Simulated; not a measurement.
# SiF: one candidate structure, part 2 of 2

Where does SiF go from the start given, BeAu type (P2_13, No. 198)?

DFT PBE, scalar-relativistic, plane waves, PAW. The steps go on from the part before.

**4. Relaxing cell and atoms**

Contents of input.yaml:

```yaml
crystal:
  lattice:
    - [5.0399265649, 0.0, 0.0]
    - [0.0, 5.0399265649, 0.0]
    - [0.0, 0.0, 5.0399265649]
  atoms:
    - { symbol: Si, position: [0.9043797147, 0.9043797147, 0.9043797147] }
    - { symbol: Si, position: [0.5956202853, 0.0956202853, 0.4043797147] }
    - { symbol: Si, position: [0.4043797147, 0.5956202853, 0.0956202853] }
    - { symbol: Si, position: [0.0956202853, 0.4043797147, 0.5956202853] }
    - { symbol: F, position: [0.0963002153, 0.0963002153, 0.0963002153] }
    - { symbol: F, position: [0.4036997847, 0.9036997847, 0.5963002153] }
    - { symbol: F, position: [0.5963002153, 0.4036997847, 0.9036997847] }
    - { symbol: F, position: [0.9036997847, 0.5963002153, 0.4036997847] }
basis:
  ecutwfc: 420
kpoints:
  mp_grid: { grid: [8, 8, 8] }
hamiltonian:
  xc: pbe
scf:
  occupations: { method: gaussian, width: 0.1 }
output:
  forces: true
  stress: true
  eigenvalues: true
  write_density: true
  write_potential: true
  elf: true
  volumetric_format: npy
relax:
  adjacent_minimum: "off"
  f_tol: 0.01
  max_steps: 80
  cell: { stress_tol: 0.05 }
```

Command:

```console
dft run input.yaml --threads 1 --pin off --max-ram 2560MiB --backend cpu --events-out ev --progress --plain --runs-dir out
```

What it wrote, shortened:

```text
Warning: RAYON_NUM_THREADS=1 ignored (pool sized by the plan → 1); use --threads N
[...]
Pseudopotentials: kind: paw
Pseudopotential: Si, paw, valence charge 4, recommended cutoff 420 eV (normal), Si.paw
Pseudopotential: F, paw, valence charge 7, recommended cutoff 420 eV (normal), F.paw
Functional definition: PBE
[...]
Crystal: 8 atoms, lattice volume = 128.018 Å³
Basis set: ecut = 420 eV, 2517 PW (Γ), exchange–correlation on 72×72×72 points (8 copies of the dense FFT grid, shifted against one another)
Bands: 30, of which v1, the nominal top of the filled ones, is band 22 counted from 1 (21 counted from 0)
Symmetry: 12 space group operations
Space group: P213 (ITA 198), of the structure as read, at distance tolerance 5.0e-5 Å
k-points: 45 of 512 (time reversal used)
[...]
  cell:  # Å, volume = 128.2947 Å³
    - [5.043549434702767, 3.2098832406453932e-34, 9.62964972193618e-35]
    - [2.5679065925163143e-34, 5.043549434702767, 1.2839532962581572e-34]
    - [2.5679065925163143e-34, 1.2839532962581572e-34, 5.043549434702767]
  atoms:
    - { symbol: Si, position: [0.9047360899202668, 0.9047360899202668, 0.9047360899202668] }
    - { symbol: Si, position: [0.5952639100797333, 0.09526391007973323, 0.40473608992026666] }
    - { symbol: Si, position: [0.40473608992026666, 0.5952639100797333, 0.09526391007973323] }
    - { symbol: Si, position: [0.09526391007973323, 0.40473608992026666, 0.5952639100797333] }
    - { symbol: F, position: [0.09651009426824504, 0.09651009426824504, 0.09651009426824504] }
    - { symbol: F, position: [0.403489905731755, 0.903489905731755, 0.596510094268245] }
    - { symbol: F, position: [0.596510094268245, 0.403489905731755, 0.903489905731755] }
    - { symbol: F, position: [0.903489905731755, 0.596510094268245, 0.403489905731755] }
```

Wall time 31 s (1 thread of Intel Xeon 6975P-C (Granite Rapids), shared host); peak memory 0.48 GiB.

Relaxation path:

```
step  energy from step 1 (eV/cell)  largest force component (eV/Å)  pressure (GPa)  volume (Å³)
   1                        0.0000                          0.0115            0.07       128.02
   2                        0.0020                          0.0214           -0.16       128.62
   3                        0.0005                          0.0083           -0.02       128.29
   4                       -0.0001                          0.0083           -0.01       128.29
```

Step 1 is the start. Step 4 repeats the geometry before it on a plane-wave basis chosen anew for that cell, so its energy need not be comparable with the rows above. Step 2 was tried and not accepted.

|  | before | after | change |
| --- | --- | --- | --- |
| a (Å) | 5.040 | 5.044 | +0.1 % |
| b (Å) | 5.040 | 5.044 | +0.1 % |
| c (Å) | 5.040 | 5.044 | +0.1 % |
| volume (Å³/atom) | 16.00 | 16.04 | +0.2 % |
| shortest distance (Å) | 1.675 | 1.675 | 0.0 % |
| space group (0.01 Å) | P2_13 | P2_13 | same |

Forces and stress were held to the start's 12 operations: a distortion of lower symmetry was not tested.

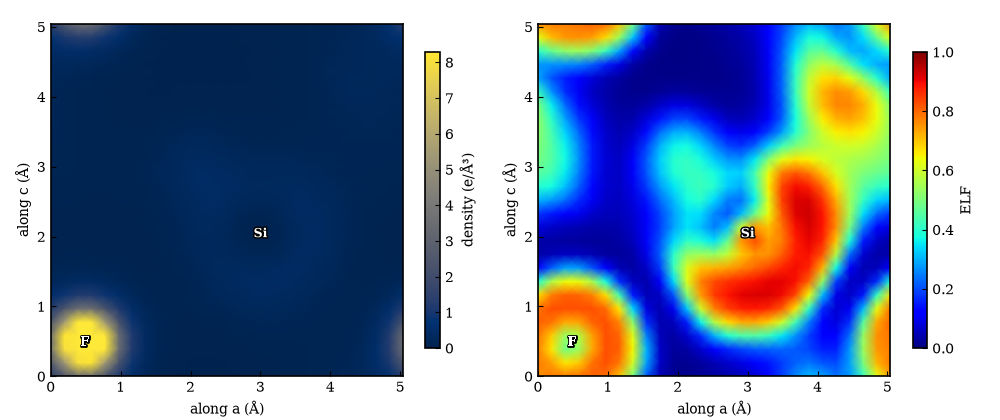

Density (left) and ELF (right) in a lattice plane of the grid's cell (edges 5.04 and 5.04 Å, at 0.095 of the third edge), which holds Si and F. Only atoms in the plane are labelled; the density scale stops at 8.29 e/Å³. Both are smooth fields of the valence electrons: close to the nuclei they are not physical.

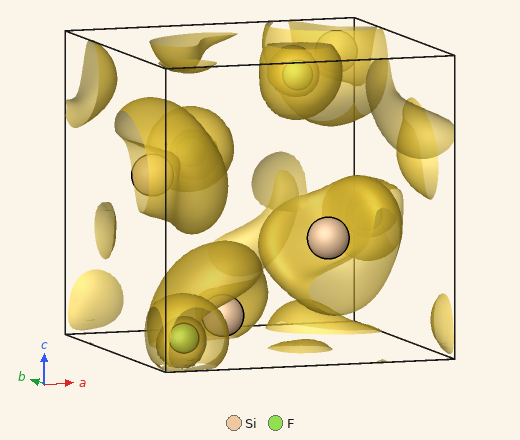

Surface of ELF = 0.77, drawn in one cell.

Maxima of ELF outside the ion cores: 0.94 beside Si, off the lines to its neighbours, 0.9 Å from Si; 0.83 in the shell around F, 0.6 Å from F.

**5. Results**

This closing draws on all 2 parts. Changes of volume or cell count from the first structure of part 1.

Formation energies count from the elements, computed with the same settings in runs not shown here.

```
                          quantity                                                                      value
                              cell  a = 5.044 Å, b = 5.044 Å, c = 5.044 Å, α = 90.00°, β = 90.00°, γ = 90.00°
                       space group                                                            P2_13 (No. 198)
                            volume                                                              16.04 Å³/atom
                   gap on the mesh                                                               none (metal)
formation energy from the elements                                                             -1.045 eV/atom
```

What this shows: The space group stayed P2_13, and from the first guess the volume went from 12.40 to 16.04 Å³/atom. With -1.04 eV/atom it lies under the elements, which doesn't yet make it stable against other compounds of them. The final runs have no spin polarisation, so no magnetic state was tried and one may lie lower.
